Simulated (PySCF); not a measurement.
# SiH3S: EPR calculation

The run: EPR calculation of SiH3S, multiplicity 2. Method and program: UKS B3LYP, pcH-1 on H S Si, non-relativistic, mean-field spin-orbit, GIAO (PySCF 2.14.0).

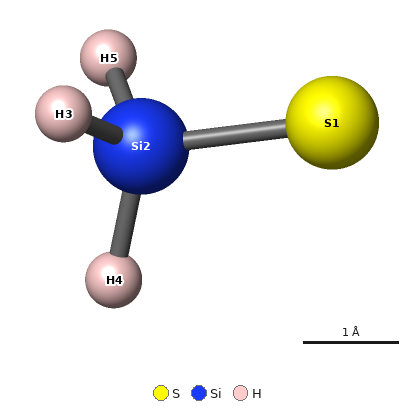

Figure 1. The input geometry (ball-and-stick view, seen at a tilt; atoms are numbered from 1 in the order of the input). Bond lengths as drawn: H–Si 1.49 to 1.50 Å and S–Si 2.13 Å.

Input
```
{"job": {"kind": "epr", "basis": "pcH-1"}, "charge": 0, "multiplicity": 2}
S      0.286912    -0.207382    -1.215431
Si    -1.498410     0.140457    -0.107517
H     -1.469024    -0.905939     0.963606
H     -2.723664    -0.036503    -0.941904
H     -1.514110     1.495267     0.519567
```

The first line tells a small driver script what to run in PySCF; the rest is the geometry in Å.

Hardware: 1 CPU thread, shared host.

Launched with:
```bash
OMP_NUM_THREADS=1 python <driver script> task.json out
```

The program's output
```
UKS, coarse grid
  cycle   1  E = -689.46974997  |g| = 1.76e-01
  cycle   2  E = -689.47048694  |g| = 1.47e-01
  cycle   3  E = -689.48260966  |g| = 4.07e-02
  cycle   4  E = -689.48339070  |g| = 4.59e-03
  cycle   5  E = -689.48340980  |g| = 1.13e-03
  cycle   6  E = -689.48341097  |g| = 4.33e-04
UKS, final grid
  cycle   1  E = -689.48338025  |g| = 3.80e-04
  cycle   2  E = -689.48338026  |g| = 4.03e-04
  cycle   3  E = -689.48338034  |g| = 4.28e-05
  cycle   4  E = -689.48338034  |g| = 2.30e-05
internal stability: stable
E = -689.48338034 Eh   <S^2> = 0.7529 (exact 0.7500)
g shifts (ppm)      1          2          3
  rmc          -208       -208       -208
  gc            -18         46         42
  oz_so           6      31390     535370
  total        -218      31228     535206
hyperfine (MHz)  atom isotope    a_iso     a_fc   dipolar eigenvalues
    0   33S      11.02      11.02    -85.79    -85.21    170.99
    1  29Si      34.23      34.23     -1.40      0.37      1.02
    2    1H     114.02     114.02     -3.45     -0.48      3.93
    3    1H      19.73      19.73     -2.31     -1.76      4.08
    4    1H      20.54      20.54     -2.32     -1.76      4.08
```

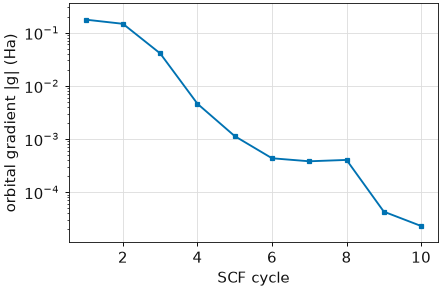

Figure 2. Convergence of the self-consistent field: orbital gradient |g| against the SCF cycle. All cycles printed in the log are drawn one after another.

Key numbers

| quantity | value |
| --- | --- |
| outcome | converged |
| total energy | −689.483380 hartree |
| ⟨S²⟩ | 0.753 |
| isotropic g | 2.1911 |
| wall time | 6.6 s |
| peak memory | 0.46 GiB |

Checks after the run noted: orbitally degenerate or nearly so: second-order g, spin-orbit hyperfine and D do not apply.

Hardware: one thread of Intel Xeon 6975P-C. The machine was shared with other jobs.
